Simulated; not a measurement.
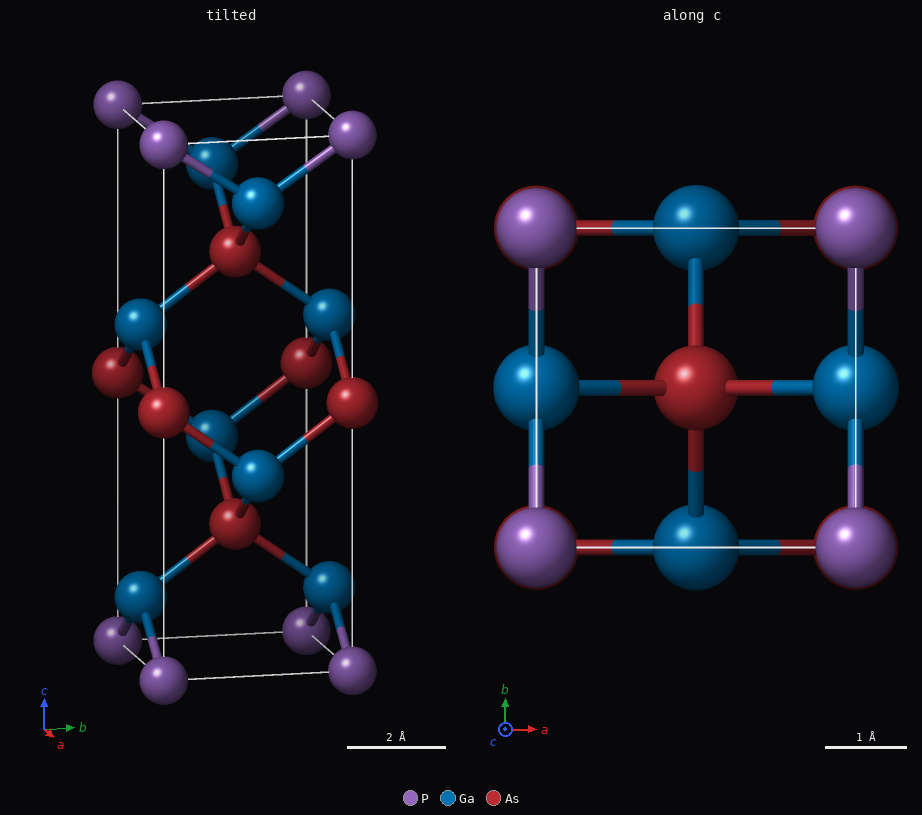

The crystal in a ball-and-stick representation, seen slightly off an axis and along the c axis. The conventional unit cell is outlined; an atom on or near a face, edge or corner is repeated at each equivalent position.

Ga4As3P, space group P-4m2 (No. 115), a = 3.971 Å, b = 3.971 Å, c = 11.210 Å, α = 90.00°, β = 90.00°, γ = 90.00°. The cell started as a structure type filled with these elements by a generator (whether the compound takes this form wasn't checked). Earlier steps of the study, as a rule a relaxation of our own, may have changed the cell and positions, so they can lie some per cent off the listed ones. It was run through an electronic-structure code as a DFT input.

This one geometry was computed with an electronic-structure code (DFT, plane waves, PAW) at five levels of theory: PBE0, r2SCAN, HSE06, PBE and PBE with spin-orbit coupling. It was relaxed beforehand with r2SCAN.

**Which level gives the highest pressure at this volume, and what does that say about its equilibrium volume?**

Highest: PBE (2.7 GPa) and PBE with spin-orbit coupling (2.7 GPa), which points to the largest equilibrium volume. Lowest, with the smallest volume: r2SCAN (0.0 GPa). Levels within 0.5 GPa of each other can't be told apart.

**How does the band gap change with the level of theory?**

PBE with spin-orbit coupling: a gap of 0.67 eV, direct; PBE: a gap of 0.77 eV, direct; r2SCAN: a gap of 1.27 eV, direct; HSE06: a gap of 1.69 eV, direct; PBE0: a gap of 2.29 eV, direct.

**Collect the results in a table.**

| level | cutoff (eV) | k-mesh of the run's cell | gap (eV) | pressure (GPa) |
| --- | --- | --- | --- | --- |
| PBE0 | 420 | 4×4×2 | 2.29 | 0.5 |
| r2SCAN | 500 | 6×6×2 | 1.27 | 0.0 |
| HSE06 | 420 | 4×4×2 | 1.69 | 0.7 |
| PBE | 420 | 6×6×2 | 0.77 | 2.7 |
| PBE with spin-orbit coupling | 420 | 6×6×2 | 0.67 | 2.7 |

Gaps are taken on the k-mesh, the band path or extra points of each run.

Cost: 5 timed runs behind this (inputs of 8 atoms) took 5.3 to 61 s of wall time each (median 24 s), on 4 threads of Intel Xeon 6975P-C (Granite Rapids). Of these: r2SCAN single point, 5.3 s; PBE band structure, 6.7 s; HSE06 single point, 60 s; PBE0 single point, 61 s. Launch command: `dft run input.yaml --threads 4 --pin off --max-ram 6451MiB --backend cpu --events-out ev --progress --plain --runs-dir out`. Each time covers all that its run computed. The hosts were shared, and the program was a development build.
